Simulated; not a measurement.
# States layer by layer in Cu(331)

The density of states of Cu(331), projected onto the atoms of each layer (PBE, 24 × 12 k-points in the plane). Symbols along the top name the layers, the dashed line is the Fermi level. The brightest or darkest 1 % of values share one colour.

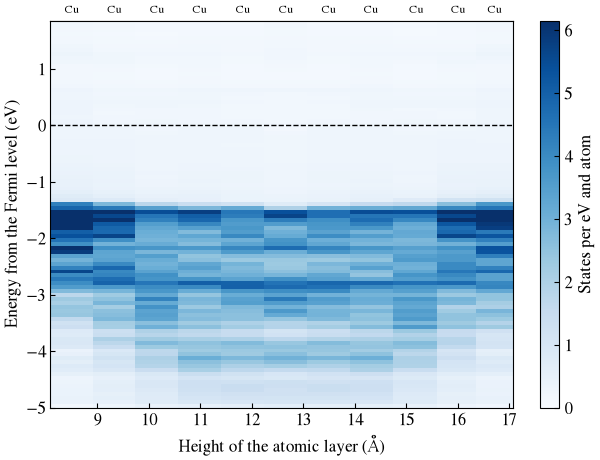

Within 1 eV of the Fermi level the lowest layer holds 0.31 states per eV and atom, the topmost 0.31 and the middle one 0.23. Near the lower face the layers keep the bulk's spacing, near the upper one they are relaxed. Only some of the empty bands were computed, so the map stops below the last of them and may lack states near its top.

Measured cost: 3.9 min on 4 threads of Intel Xeon Platinum 8375C at 2.90GHz (Ice Lake), shared host (SCF and DOS, PBE, Cu, 11 atoms, k-mesh 24×12×1, cutoff 420 eV).
